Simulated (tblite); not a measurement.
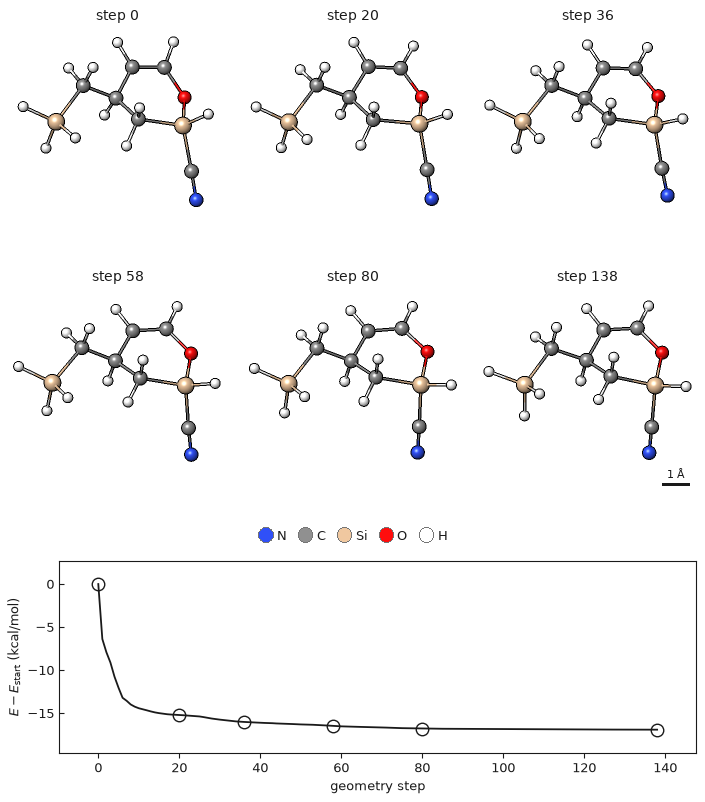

Frames of a relaxation of C6H11NOSi2, marked on the history of the run. Style: ball-and-stick. Shown at a tilt.

Level of theory: GFN2-xTB geometry optimisation, gas phase in tblite. 

### Describe the path.

The largest move after the best rigid fit is that of the N atom, 1.01 Å. By element the largest moves are N 1.01 Å, H 0.61 Å, O 0.61 Å, C 0.59 Å, Si 0.17 Å. Some distances before and after: O–Si 1.741 → 1.632 Å, C–Si 1.852 → 1.904 Å, C–C 1.457 → 1.507 Å, C–Si 1.829 → 1.874 Å. Bond angles that change, for instance: C–Si–H 106.1° → 118.4°, O–C–H 122.9° → 111.8°, C–C–H 115.2° → 122.9°. Among other motions, torsion angles change about O–Si by about 45°, C–Si by about 35°, C–O by about 25°. The energy falls by 16.9 kcal/mol in 138 geometry steps. From step 0 to 20: an H atom moves most (0.25 Å), energy −15.2 kcal/mol. From step 20 to 36: the N atom moves most (0.38 Å), energy −0.81 kcal/mol. From step 36 to 58: the N atom moves most (0.30 Å), energy −0.46 kcal/mol. From step 58 to 80: the N atom moves most (0.34 Å), energy −0.31 kcal/mol. From step 80 to 138: an H atom moves most (0.23 Å), energy −0.12 kcal/mol.

Time and hardware: the GFN2-xTB geometry optimisation behind this (21 atoms in its input) took 2.5 s of wall time on one thread of Arm Neoverse N1, with a peak memory of 0.18 GiB. The host was shared with other jobs, which can slow a run.
